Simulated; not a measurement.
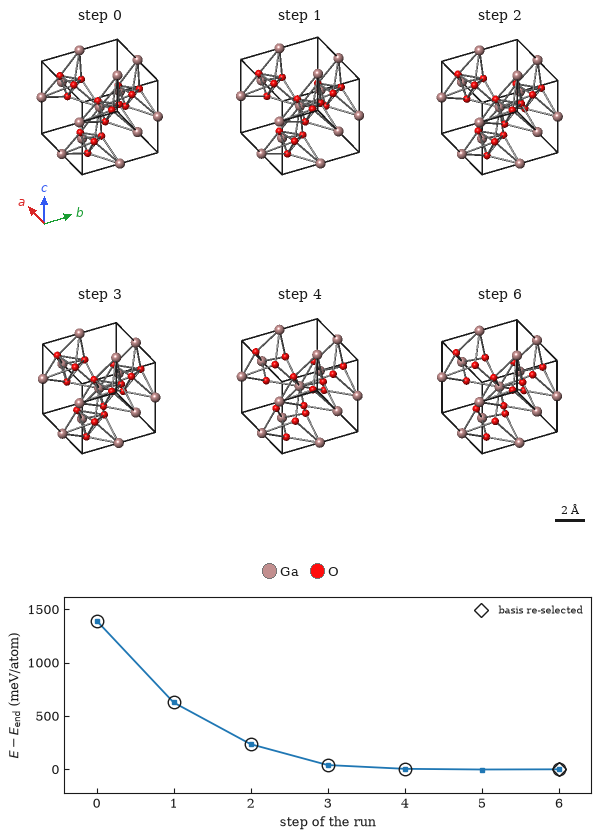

Frames of a relaxation of solid GaO4 (a generated structure, set up in F-43m) (coarse preliminary run), marked on the history of the run. A ball-and-stick model of the conventional cell (4 times the calculation's cell), seen from a free direction. Lengths and directions refer to the drawn axes.

Theory: DFT PBE, scalar-relativistic, plane waves, PAW.

Input file:
```yaml
crystal:
  lattice:
    - [0.0, 3.0066828, 3.0066828]
    - [3.0066828, 0.0, 3.0066828]
    - [3.0066828, 3.0066828, 0.0]
  atoms:
    - { symbol: Ga, position: [0.5, 0.5, 0.5] }
    - { symbol: O, position: [0.84137504, 0.84137504, 0.84137504] }
    - { symbol: O, position: [0.84137504, 0.84137504, 0.47587487] }
    - { symbol: O, position: [0.84137504, 0.47587487, 0.84137504] }
    - { symbol: O, position: [0.47587487, 0.84137504, 0.84137504] }
basis:
  ecutwfc: 420
kpoints:
  mp_grid: { grid: [6, 6, 6] }
hamiltonian:
  xc: pbe
scf:
  occupations: { method: gaussian, width: 0.1 }
  lower_state_search: "off"
output:
  forces: true
  stress: true
  eigenvalues: true
relax:
  adjacent_minimum: "off"
  f_tol: 0.04
  max_steps: 70
  cell: { stress_tol: 0.4 }
```

Run as
```bash
dft run input.yaml --threads 1 --pin off --max-ram 2560MiB --backend cpu --events-out ev --progress --plain --runs-dir out
```

What happens along the run?

Answer. The largest moves relative to the cell, 0.35 Å, are those of O2, O3, O4 and O5. O2 goes along [1 −1 1]. Ga stays in place. The volume changes by −3.3 %, with a = b = c 6.013 → 5.946 Å (−1.1 %). Near-neighbour distances that change, for instance: O2–O3 1.554 → 2.114 Å, Ga1–O2 2.456 → 2.466 Å. The space group stays F-43m (No. 216). After 5 accepted moves (6 points after the start) the energy has fallen by 1395 meV per atom. The largest force component goes from 8.4 to 0.0015 eV/Å. Pressure: 57.21 GPa at the start and 0.02 GPa at the end. At 1 point the geometry stayed and the basis and grid were re-selected for the new cell (energy shift of 1.8 meV per atom at most each time). Energy changes below include the shifts from bases selected anew. From step 0 to 1: O atoms move most (0.08 Å), volume +4.9 %, energy −768 meV per atom. From step 1 to 2: O atoms move most (0.11 Å), volume −5.0 %, energy −391 meV per atom. From step 2 to 3: O atoms move most (0.12 Å), volume −9.2 %, energy −196 meV per atom. From step 3 to 4: O atoms move most (0.07 Å), volume +9.3 %, energy −35.5 meV per atom. From step 4 to 6: O atoms move most (0.02 Å), volume −2.3 %, energy −4.5 meV per atom.

```json
{"step": "0", "E − E(0), meV/atom": "0.00", "largest force component, eV/Å": "8.3771", "pressure, GPa": "57.21", "volume, Å³/atom": "10.872", "note": ""}
{"step": "1", "E − E(0), meV/atom": "-767.77", "largest force component, eV/Å": "4.0823", "pressure, GPa": "23.50", "volume, Å³/atom": "11.405", "note": ""}
{"step": "2", "E − E(0), meV/atom": "-1158.81", "largest force component, eV/Å": "2.0629", "pressure, GPa": "10.10", "volume, Å³/atom": "10.833", "note": ""}
{"step": "3", "E − E(0), meV/atom": "-1354.58", "largest force component, eV/Å": "0.7545", "pressure, GPa": "11.69", "volume, Å³/atom": "9.839", "note": ""}
{"step": "4", "E − E(0), meV/atom": "-1390.06", "largest force component, eV/Å": "0.2292", "pressure, GPa": "-2.51", "volume, Å³/atom": "10.756", "note": ""}
{"step": "5", "E − E(0), meV/atom": "-1396.30", "largest force component, eV/Å": "0.0015", "pressure, GPa": "0.34", "volume, Å³/atom": "10.509", "note": ""}
{"step": "6", "E − E(0), meV/atom": "-1394.55", "largest force component, eV/Å": "0.0015", "pressure, GPa": "0.02", "volume, Å³/atom": "10.509", "note": "same geometry, new basis"}
```

Limits of the set-up: an odd number of electrons was run without spin polarisation, which fails if the electron would localise.

Cost: the PBE cell relaxation behind this (5 atoms in its input) took 14 s on one thread of Arm Neoverse V2, with a peak memory of 0.32 GiB. The host was shared with other jobs. The program was a development build.
